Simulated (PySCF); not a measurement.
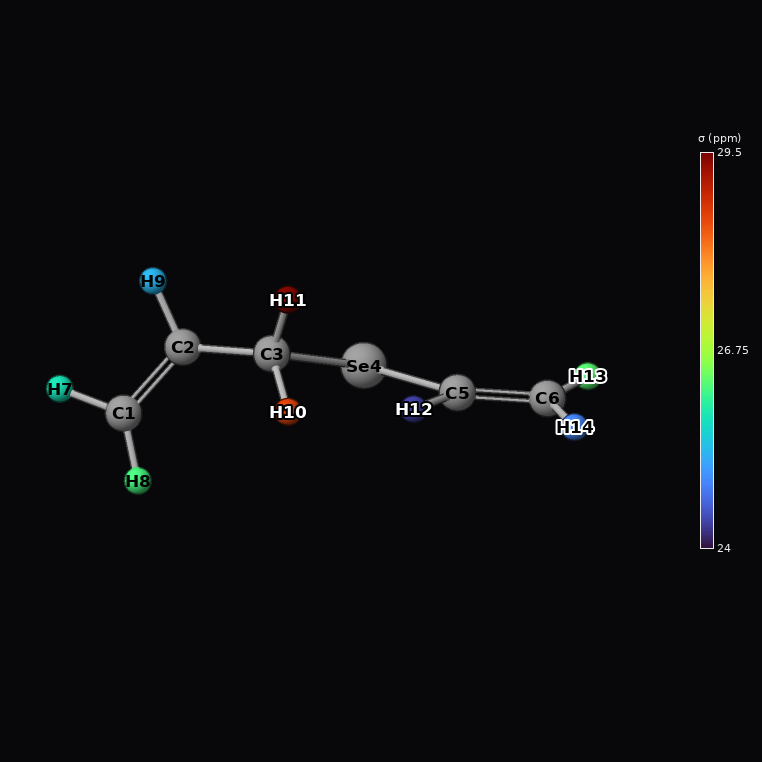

Atoms are coloured by their isotropic NMR shieldings (H only, the others grey). Geometry: a frame of a GFN2-xTB molecular-dynamics simulation, not a minimum. Properties computed with GIAO PBE0/pcSseg-1 NMR shielding, non-relativistic, gas phase (PySCF 2.14.0).

List the isotropic NMR shieldings of the H atoms.

```
atom  σ (ppm)
  H7    25.81
  H8    26.23
  H9    25.34
 H10    28.58
 H11    29.41
 H12    24.38
 H13    26.31
 H14    24.93
```

Time and hardware: the PBE0/pcSseg-1 NMR shielding run behind this (14 atoms in its input) took 47 s (wall time) on one thread (processor not recorded).
